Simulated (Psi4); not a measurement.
# Single-point calculation of ZrO (part 1 of 2)

- system: ZrO, multiplicity 3
- method: CCSD(T)/def2-TZVP, UHF, core potentials def2 (Psi4 1.11)

The geometry is that of the parent species in another charge or spin state.

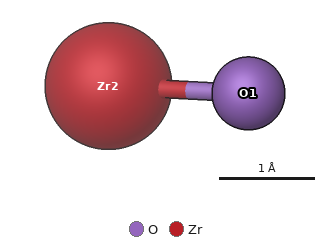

Fig. 1: The input geometry (ball-and-stick view, seen at a tilt; atoms are numbered from 1 in the order of the input). Sticks mark near contacts. Bond lengths as drawn: O–Zr 1.71 Å.

Key numbers:

```tsv
quantity	value
outcome	converged
total energy	−121.932891 hartree
SCF energy	−121.413292 hartree
MP2 energy	−121.924925 hartree
CCSD energy	−121.907668 hartree
correlation energy	−0.519599 hartree
(T) correction	−0.025223 hartree
basis functions	71
T1 diagnostic	0.040
⟨S²⟩	2.027
hardware	1 thread of Intel Xeon (Granite Rapids), 64 GiB of memory available, shared host
wall time	27 s
peak memory	0.45 GiB
```

The input (ozr.json):
```
{
  "schema_name": "qcschema_input",
  "schema_version": 1,
  "molecule": {
    "schema_name": "qcschema_molecule",
    "schema_version": 2,
    "symbols": ["O", "Zr"],
    "geometry": [0.0, 0.0, 0.0, 0.0, 0.0, 3.23445523],
    "molecular_charge": 0,
    "molecular_multiplicity": 3,
    "fix_symmetry": "c1",
    "fix_com": true,
    "fix_orientation": true
  },
  "driver": "energy",
  "model": {
    "method": "ccsd(t)",
    "basis": "def2-TZVP"
  },
  "keywords": {
    "reference": "uhf",
    "puream": true,
    "e_convergence": 1e-09,
    "d_convergence": 1e-08,
    "scf_type": "pk",
    "num_frozen_docc": 1,
    "maxiter": 200
  }
}
```

Launch command:
```bash
psi4 --qcschema ozr.json -n 1 --memory 1600MB
```

Log:
```
Psi4 1.11 release

   => Loading Basis Set <=

    Name: DEF2-TZVP
    Role: ORBITAL
    Keyword: BASIS

    !!!  WARNING: ECP capability is in beta. Please check occupations closely.  !!!

         ---------------------------------------------------------
                                   SCF
                              UHF Reference
                        1 Threads,   1525 MiB Core
         ---------------------------------------------------------

  ==> Geometry <==

    Molecular point group: c1
    Full point group: C_inf_v

    Geometry (in Bohr), charge = 0, multiplicity = 3:

       Center              X                  Y                   Z               Mass
    ------------   -----------------  -----------------  -----------------  -----------------
         O            0.000000000000     0.000000000000     0.000000000000    15.994914619570
         ZR           0.000000000000     0.000000000000     3.234455230000    89.904697700000

  Running in c1 symmetry.

  Rotational constants: A = ************  B =      0.06400  C =      0.06400 [cm^-1]
  Rotational constants: A = ************  B =   1918.80243  C =   1918.80243 [MHz]
  Nuclear repulsion =   29.680423185205132

  Charge       = 0
  Multiplicity = 3
  Electrons    = 20
  Nalpha       = 11
  Nbeta        = 9

  ==> Algorithm <==

  SCF Algorithm Type is PK.
  DIIS enabled.
  MOM disabled.
  Fractional occupation disabled.
  Guess Type is SAD.
  Energy threshold   = 1.00e-09
  Density threshold  = 1.00e-08
  Integral threshold = 1.00e-12

  ==> Primary Basis <==

  Basis Set: DEF2-TZVP
    Blend: DEF2-TZVP
    Number of shells: 25
    Number of basis functions: 71
    Number of Cartesian functions: 82
    Spherical Harmonics?: true
    Max angular momentum: 3

  Core potential: DEF2-TZVP
    Number of shells: 4
    Number of ECP primitives: 14
    Number of ECP core electrons: 28
    Max angular momentum: 3

  ==> Integral Setup <==

  Using in-core PK algorithm.
   Calculation information:
      Number of atoms:                   2
      Number of AO shells:              25
      Number of primitives:             40
      Number of atomic orbitals:        82
      Number of basis functions:        71

      Integral cutoff                 1.00e-12
      Number of threads:                 1

  Performing in-core PK
  Using 6535692 doubles for integral storage.
  We computed 51975 shell quartets total.
  Whereas there are 52975 unique shell quartets.

  ==> DiskJK: Disk-Based J/K Matrices <==

    J tasked:                  Yes
    K tasked:                  Yes
    wK tasked:                  No
    Memory [MiB]:             1144
    Schwarz Cutoff:          1E-12

  Minimum eigenvalue in the overlap matrix is 4.1557502887E-03.
  Reciprocal condition number of the overlap matrix is 9.4261067904E-04.
    Using symmetric orthogonalization.

  ==> Pre-Iterations <==

  SCF Guess: Superposition of Atomic Densities via on-the-fly atomic UHF (no occupation information).

   -------------------------
    Irrep   Nso     Nmo
   -------------------------
     A         71      71
   -------------------------
    Total      71      71
   -------------------------

  ==> Iterations <==

                        Total Energy        Delta E     RMS |[F,P]|

   @UHF iter SAD:  -120.63681822693394   -1.20637e+02   0.00000e+00
   @UHF iter   1:  -121.07572282511859   -4.38905e-01   1.18561e-02 ADIIS/DIIS
   @UHF iter   2:  -120.54713500852887    5.28588e-01   2.03632e-02 ADIIS/DIIS
   @UHF iter   3:  -121.40736289128004   -8.60228e-01   9.03853e-04 ADIIS/DIIS
   @UHF iter   4:  -121.41132523150654   -3.96234e-03   3.75046e-04 ADIIS/DIIS
   @UHF iter   5:  -121.41245672301267   -1.13149e-03   1.64185e-04 ADIIS/DIIS
   @UHF iter   6:  -121.41292198299726   -4.65260e-04   1.01253e-04 ADIIS/DIIS
   @UHF iter   7:  -121.41317957704590   -2.57594e-04   5.69266e-05 DIIS
   @UHF iter   8:  -121.41325511564636   -7.55386e-05   3.32023e-05 DIIS
   @UHF iter   9:  -121.41327885228017   -2.37366e-05   1.82740e-05 DIIS
   @UHF iter  10:  -121.41328852402437   -9.67174e-06   9.20450e-06 DIIS
   @UHF iter  11:  -121.41329145812283   -2.93410e-06   3.72531e-06 DIIS
   @UHF iter  12:  -121.41329189592318   -4.37800e-07   1.70107e-06 DIIS
   @UHF iter  13:  -121.41329197697220   -8.10490e-08   7.96176e-07 DIIS
   @UHF iter  14:  -121.41329199737177   -2.03996e-08   4.58762e-07 DIIS
   @UHF iter  15:  -121.41329200479586   -7.42409e-09   2.71208e-07 DIIS
   @UHF iter  16:  -121.41329200801195   -3.21609e-09   1.63538e-07 DIIS
   @UHF iter  17:  -121.41329200897394   -9.61990e-10   1.11123e-07 DIIS
   @UHF iter  18:  -121.41329200940459   -4.30646e-10   6.75994e-08 DIIS
   @UHF iter  19:  -121.41329200958106   -1.76470e-10   3.33546e-08 DIIS
   @UHF iter  20:  -121.41329200962312   -4.20641e-11   1.44160e-08 DIIS
   @UHF iter  21:  -121.41329200962838   -5.25802e-12   5.85135e-09 DIIS
  Energy and wave function converged.

  ==> Post-Iterations <==

   @Spin Contamination Metric:   2.703602074E-02
   @S^2 Expected:                2.000000000E+00
   @S^2 Observed:                2.027036021E+00
   @S   Expected:                1.000000000E+00
   @S   Observed:                1.000000000E+00

    Orbital Energies [Eh]
    ---------------------

    Alpha Occupied:

       1A    -20.490220     2A     -2.546953     3A     -1.583877
       4A     -1.541432     5A     -1.541432     6A     -1.094735
       7A     -0.438933     8A     -0.433190     9A     -0.433190
      10A     -0.306519    11A     -0.244517

    Alpha Virtual:

      12A      0.007029    13A      0.007029    14A      0.039109
      15A      0.073434    16A      0.114634    17A      0.132747
      18A      0.132747    19A      0.139460    20A      0.213328
      21A      0.216389    22A      0.216389    23A      0.254922
      24A      0.254922    25A      0.261725    26A      0.266134
      27A      0.388136    28A      0.708760    29A      0.783555
      30A      0.783555    31A      0.962725    32A      0.986986
      33A      0.993497    34A      1.023877    35A      1.023877
      36A      1.031759    37A      1.044169    38A      1.052026
      39A      1.052026    40A      1.075913    41A      1.135833
      42A      1.135833    43A      1.185589    44A      1.205493
      45A      1.205493    46A      1.283197    47A      1.881952
      48A      1.883707    49A      1.910935    50A      2.276423
      51A      2.276423    52A      2.510014    53A      3.182992
      54A      3.182992    55A      3.402961    56A      3.881332
      57A      5.636225    58A      5.636225    59A      5.646629
      60A      5.646715    61A      5.691573    62A      5.691573
      63A      5.715849    64A      6.832500    65A      6.832515
      66A      7.079967    67A      7.079967    68A      7.298040
      69A     20.448366    70A     45.001989    71A     72.737190

    Beta Occupied:

       1A    -20.500867     2A     -2.497948     3A     -1.561142
       4A     -1.458413     5A     -1.458413     6A     -1.121731
       7A     -0.461333     8A     -0.460757     9A     -0.460757

    Beta Virtual:

      10A      0.001322    11A      0.047453    12A      0.047453
      13A      0.070260    14A      0.103491    15A      0.118261
      16A      0.148683    17A      0.157790    18A      0.157790
      19A      0.173287    20A      0.248474    21A      0.248474
      22A      0.274050    23A      0.278460    24A      0.278460
      25A      0.282686    26A      0.287388    27A      0.407575
      28A      0.709206    29A      0.776543    30A      0.776543
      31A      0.970765    32A      1.015461    33A      1.047122
      34A      1.048170    35A      1.048171    36A      1.064206
      37A      1.094668    38A      1.108581    39A      1.131884
      40A      1.131884    41A      1.173006    42A      1.173006
      43A      1.221606    44A      1.226634    45A      1.226634
      46A      1.309985    47A      1.875276    48A      1.877415
      49A      1.914393    50A      2.271760    51A      2.271760
      52A      2.502987    53A      3.167863    54A      3.167863
      55A      3.392536    56A      3.875059    57A      5.626850
      58A      5.626850    59A      5.638151    60A      5.638573
      61A      5.683843    62A      5.683843    63A      5.708332
      64A      6.813708    65A      6.813986    66A      7.063608
      67A      7.063608    68A      7.282778    69A     20.454160
      70A     44.995854    71A     72.737713

    Final Occupation by Irrep:
              A
    DOCC [     9 ]
    SOCC [     2 ]
    NA   [    11 ]
    NB   [     9 ]

  @UHF Final Energy:  -121.41329200962838

   => Energetics <=

    Nuclear Repulsion Energy =             29.6804231852051323
    One-Electron Energy =                -241.5510719274664666
    Two-Electron Energy =                  90.4573567326329453
    Total Energy =                       -121.4132920096283783

  UHF NO Occupations:
  HONO-2 :    9  A 1.9956172
  HONO-1 :   10  A 1.0000000
  HONO-0 :   11  A 1.0000000
  LUNO+0 :   12  A 0.0043828
  LUNO+1 :   13  A 0.0039648
  LUNO+2 :   14  A 0.0039647
  LUNO+3 :   15  A 0.0005599

Computation Completed

Properties will be evaluated at   0.000000,   0.000000,   0.000000 [a0]

Properties computed using the SCF density matrix

 Multipole Moments:

 ------------------------------------------------------------------------------------
     Multipole            Electronic (a.u.)      Nuclear  (a.u.)        Total (a.u.)
 ------------------------------------------------------------------------------------

 L = 1.  Multiply by 2.5417464519 to convert [e a0] to [Debye]
 Dipole X            :          0.0000020            0.0000000            0.0000020
 Dipole Y            :         -0.0000023            0.0000000           -0.0000023
 Dipole Z            :        -37.0689003           38.8134628            1.7445625
 Magnitude           :                                                    1.7445625

 ------------------------------------------------------------------------------------

	total time  =          2 seconds =       0.03 minutes
 MINTS: Wrapper to libmints.

   Calculation information:
      Number of threads:                 1
      Number of atoms:                   2
      Number of AO shells:              25
      Number of SO shells:              25
      Number of primitives:             40
      Number of atomic orbitals:        82
      Number of basis functions:        71

      Number of irreps:                  1
      Integral cutoff                 1.00e-12
      Number of functions per irrep: [  71 ]

 OEINTS: Overlap, kinetic, potential, dipole, and quadrupole integrals
         stored in file 35.

      Computing two-electron integrals...done
      Computed 650984 non-zero two-electron integrals.
        Stored in file 33.

	Wfn Parameters:
	--------------------
	Wavefunction         = CCSD_T
	Number of irreps     = 1
	Number of MOs        = 71
	Number of active MOs = 70
	AO-Basis             = NONE
	Semicanonical        = false
	Reference            = UHF
	Print Level          = 1
```
